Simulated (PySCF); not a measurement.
```xyz
11
charge 0, multiplicity 1
C     1.7739   -0.0833    0.1618
Si   -0.0341    0.4458   -0.4743
C    -1.7133   -0.1406    0.2346
H     1.9491   -0.5191    1.2131
H     1.9407   -0.9554   -0.4893
H     2.4442    0.8921   -0.1132
H    -0.2959    0.0373   -1.9400
H    -0.1437    1.9003    0.1647
H    -2.0267   -1.0974   -0.4978
H    -2.4464    0.9750    0.0958
H    -1.6749   -0.6425    1.3400
```

Geometry: a distorted geometry made from a computed GFN2-xTB structure, not a minimum.

What structure does this define?

Formula C2H8Si. As SMILES it reads `C[SiH2]C`. It has no ring. Among its groups: Si–H bond. Coordination, clear cases only: 2 C tetrahedral.

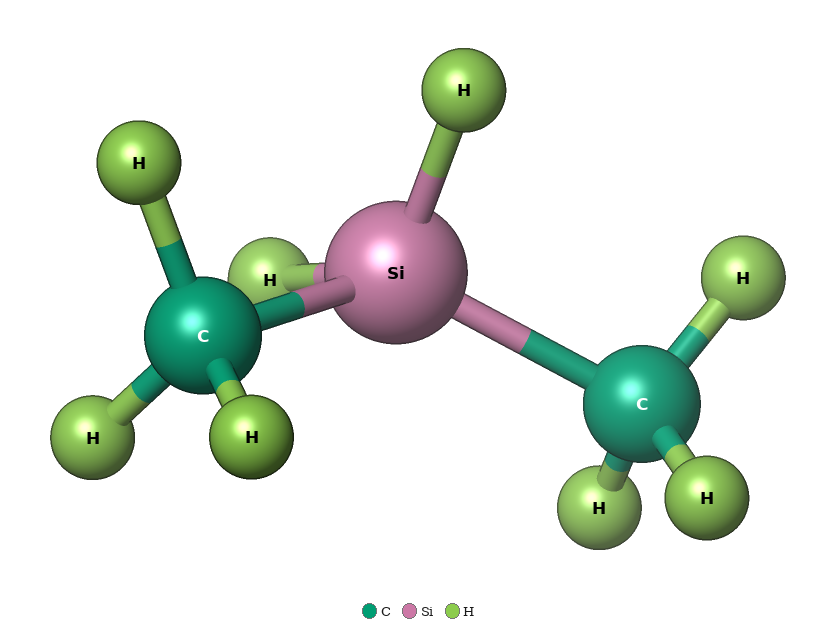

Timing: the PBE0/pcSseg-1 NMR shielding run behind this (11 atoms in its input) needed 6.2 s of wall time on one thread (processor not recorded).
